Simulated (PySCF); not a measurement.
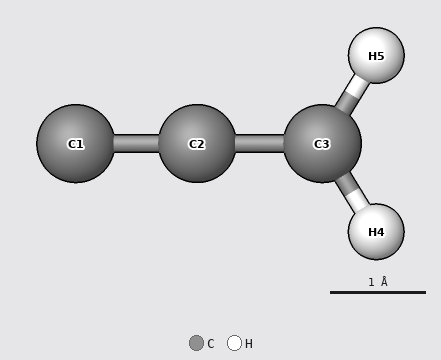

Figure 1. The input geometry (ball-and-stick view, seen on its broad side; atoms are numbered from 1 in the order of the input). Bond lengths as drawn: C–C 1.28 to 1.32 Å and C–H 1.09 Å.

## Run report: C$_{3}$H$_{2}$, excited-state calculation

The run: excited-state calculation of C$_{3}$H$_{2}$. Method and program: TDDFT PBE0/def2-TZVPD, vertical, gas phase, core orbitals frozen in the response (PySCF 2.14.0).

The geometry comes from this level: PBE0-D3(BJ)/def2-TZVP.

The input:
```
{"job": {"kind": "uv", "xc": "PBE0", "basis": "def2-TZVPD", "nstates": 12, "ntriplets": 4}, "charge": 0, "multiplicity": 1}
C      1.315734    -0.068473    -0.456232
C      0.106147    -0.006399    -0.037134
C     -1.138508     0.059579     0.394603
H     -1.718690     0.977272     0.320890
H     -1.631642    -0.800949     0.842424
```

The first line tells a small driver script what to run in PySCF; the rest is the geometry in Å.

The program's output:
```
coarse grid: 4504 points
cycle   1  E = -115.1979814568  dE =  2.725e-01  |g| = 2.885e-01  |ddm| = 2.413e+00
cycle   2  E = -115.1210085147  dE =  7.697e-02  |g| = 5.873e-01  |ddm| = 1.723e+00
cycle   3  E = -115.2261349678  dE = -1.051e-01  |g| = 6.757e-02  |ddm| = 7.358e-01
cycle   4  E = -115.2267242554  dE = -5.893e-04  |g| = 4.657e-02  |ddm| = 1.234e-01
cycle   5  E = -115.2272678027  dE = -5.435e-04  |g| = 1.324e-02  |ddm| = 6.195e-02
cycle   6  E = -115.2273136928  dE = -4.589e-05  |g| = 1.137e-03  |ddm| = 1.703e-02
cycle   7  E = -115.2273141195  dE = -4.267e-07  |g| = 4.656e-04  |ddm| = 4.015e-03
final grid: 44368 points
cycle   8  E = -115.2214556645  dE = -1.779e-05  |g| = 3.776e-03  |ddm| = 9.657e-02
cycle   9  E = -115.2214549899  dE =  6.745e-07  |g| = 4.007e-03  |ddm| = 8.945e-03
cycle  10  E = -115.2214580829  dE = -3.093e-06  |g| = 1.793e-03  |ddm| = 4.192e-03
cycle  11  E = -115.2214590906  dE = -1.008e-06  |g| = 1.442e-04  |ddm| = 2.246e-03
cycle  12  E = -115.2214590946  dE = -4.012e-09  |g| = 9.035e-05  |ddm| = 2.161e-04
cycle  13  E = -115.2214590966  dE = -1.985e-09  |g| = 6.000e-06  |ddm| = 9.145e-05
cycle  14  E = -115.2214590966  dE = -1.654e-11  |g| = 1.818e-06  |ddm| = 1.738e-05
```

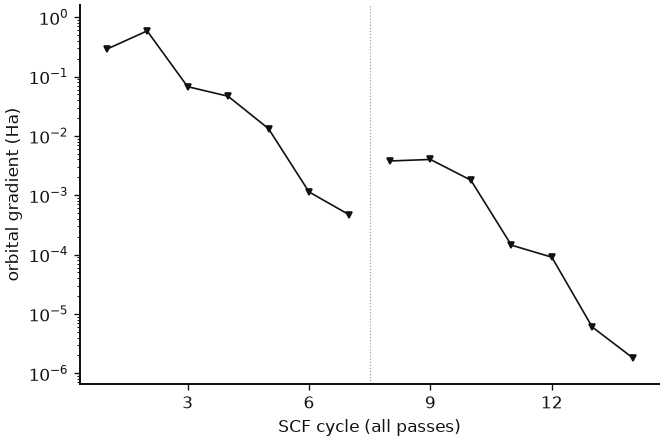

Figure 2. Convergence of the self-consistent field: orbital gradient against the SCF cycle. The dotted line marks the change from a coarse to the final integration grid. The first 7 cycles use a coarse grid, the final grid takes over at cycle 8, and the field converges after 14 cycles in all.

```
converged SCF energy = -115.2214590966

Static polarisability (au): isotropic 37.494, principal 26.172 27.930 58.380

Singlet excitations
state   eV       nm        f      main configurations
  1   1.8395    674.0   0.00000   H->L 1.00
  2   2.5389    488.3   0.00709   H-1->L 1.00
  3   5.4894    225.9   0.11155   H-2->L 0.84, H->L+2 0.13
  4   6.9038    179.6   0.00224   H->L+1 0.98
  5   7.3596    168.5   0.03979   H-1->L+2 0.97
  6   7.4185    167.1   0.02142   H-1->L+1 0.97
  7   7.8690    157.6   0.00000   H->L+4 0.54, H-3->L 0.40
  8   8.0411    154.2   0.00000   H-3->L 0.59, H->L+4 0.39
  9   8.1251    152.6   0.73512   H->L+2 0.67, H-1->L+3 0.10, H-2->L 0.09
 10   8.2272    150.7   0.07560   H->L+3 0.98
 11   8.4442    146.8   0.00000   H-2->L+2 0.93
 12   8.7623    141.5   0.04570   H-2->L+1 0.93

Triplet excitations (Tamm-Dancoff, eV): 1.2123 1.3076 2.7669 5.1256
```

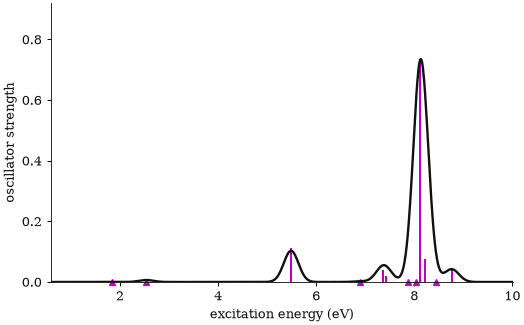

Figure 3. Computed excitations as sticks (degenerate states added up, dark ones marked on the axis), with a Gaussian envelope of 0.35 eV full width at half maximum, scaled to the tallest. Of the 12 states the lowest lies at 1.84 eV (f = 0.000); the strongest line is at 8.13 eV, or 153 nm (f = 0.735).

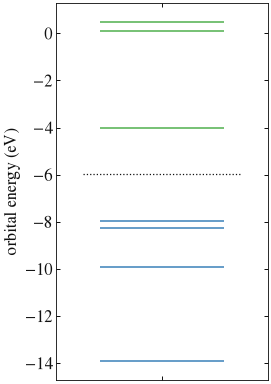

Figure 4. Orbital energies near the frontier; the dotted line parts filled from empty levels, and levels within 0.02 eV of each other stand side by side. Highest filled −7.96 eV, lowest empty −4.02 eV, 3.94 eV apart.

Key numbers:

```tsv
quantity	value
outcome	converged
total energy	−115.221459 hartree
HOMO	−7.96 eV
LUMO	−4.02 eV
dipole moment	4.39 D
mean polarisability	37.49 a.u.
lowest singlet excitation	1.84 eV
hardware	4 threads of Intel Xeon (Sapphire Rapids), 64 GiB of memory available, shared host
wall time	5 s (CPU time 15 s)
peak memory	0.43 GiB
```
